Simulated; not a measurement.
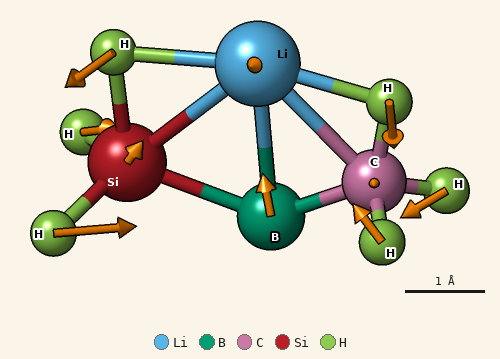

This is a relaxation of CH6BLiSi. The starting structure is drawn; orange arrows show the displacements, magnified 30 times. The two geometries are superimposed by the best rigid fit.

The picture is a ball-and-stick view, seen at a tilt.



Theory: RKS PBE0-D4/def2-TZVP.

The input:
```yaml
crystal:
  periodic: [false, false, false]
  atoms:
    - {symbol: Li, position_ang: [0.223185, 0.725596, 1.161670]}
    - {symbol: B, position_ang: [-0.276787, -0.183962, -0.902381]}
    - {symbol: C, position_ang: [0.084799, 1.335007, -0.930056]}
    - {symbol: Si, position_ang: [-0.231070, -1.528771, 0.531818]}
    - {symbol: H, position_ang: [1.085535, 1.324358, -1.432142]}
    - {symbol: H, position_ang: [0.242595, 2.041552, 0.001325]}
    - {symbol: H, position_ang: [-0.541482, 1.961689, -1.596611]}
    - {symbol: H, position_ang: [-1.549917, -2.210793, 0.769854]}
    - {symbol: H, position_ang: [0.085561, -0.932236, 2.029428]}
    - {symbol: H, position_ang: [0.877570, -2.532451, 0.367106]}
basis:
  gaussian: {orbitals: def2-TZVP}
hamiltonian: {xc: pbe0, dispersion: d4}
relax: {f_tol: 0.005, max_steps: 200}
```

Command:
```bash
dft run in.yaml --threads 2 --pin off --events-out ev --progress --plain --max-ram 4352MiB
```

Which element moves most?

Answer. Hydrogen: up to 0.036 Å, against 0.019 Å for boron.

What did the optimiser do to the structure, and how much energy did it gain?

Answer. The atom that moves furthest after the best rigid fit is H10 (0.036 Å). By element the largest moves are H 0.036 Å, B 0.019 Å, Si 0.013 Å, Li 0.008 Å, C 0.004 Å. Among the contacts that change: Si4–H9 1.643 → 1.616 Å, C3–H6 1.180 → 1.153 Å, Li1–H9 1.876 → 1.896 Å, Si4–H8 1.504 → 1.485 Å. After 4 geometry steps the energy has fallen by 0.028 eV. The largest force component goes from 0.45 to 0.0048 eV/Å.

Run time: the PBE0-D4/def2-TZVP run behind this (10 atoms in its input) took 18 s (wall time) on 2 threads of Arm Neoverse V2. The host was shared, so the time is rough. The program was a development build.
